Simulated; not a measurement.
```sh
dft run in.yaml --threads 2 --pin off --events-out ev --progress --plain --max-ram 4352MiB
```

```yaml
crystal:
  periodic: [false, false, false]
  atoms:
    - {symbol: B, position_ang: [-0.351794, 1.890939, -0.873958]}
    - {symbol: C, position_ang: [0.215208, 0.628957, -0.820110]}
    - {symbol: C, position_ang: [0.753229, -0.565150, -0.771887]}
    - {symbol: N, position_ang: [-0.388237, -2.042753, 1.816798]}
    - {symbol: H, position_ang: [0.168868, -1.627359, 2.557786]}
    - {symbol: H, position_ang: [-1.053743, 2.743754, -0.446451]}
    - {symbol: H, position_ang: [1.441267, -0.823494, -1.594201]}
    - {symbol: H, position_ang: [0.033488, -1.681165, 0.939434]}
    - {symbol: H, position_ang: [-1.286742, -1.572148, 1.873657]}
basis:
  gaussian: {orbitals: "def2-TZVPPD.json"}
total_charge: -1
hamiltonian: {xc: pbe, dispersion: d4}
```

Work out the structure from the coordinates.

Formula C2H5BN(-). Judged by distances it falls into 2 fragments: C2H2B, NH3. The point group is C1. Coordination: 1 B bent; 1 C linear; 1 C bent; 1 N trigonal pyramidal.

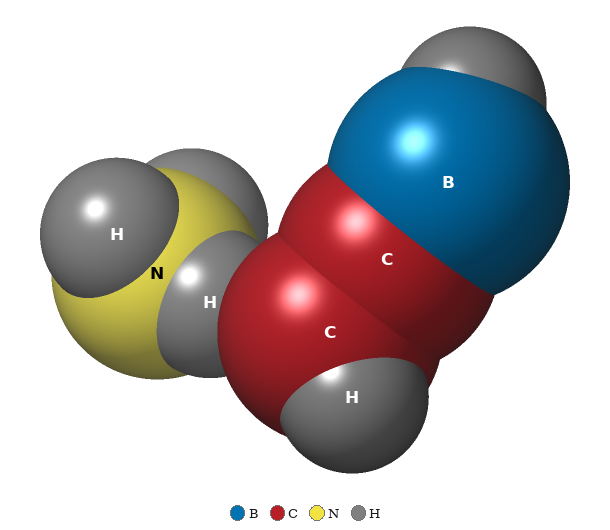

Cost: the PBE-D4/def2-TZVPPD run behind this (9 atoms in its input) took 3 s (wall time) on 2 threads of Arm Neoverse V1. The host was shared, and the program was a development build.
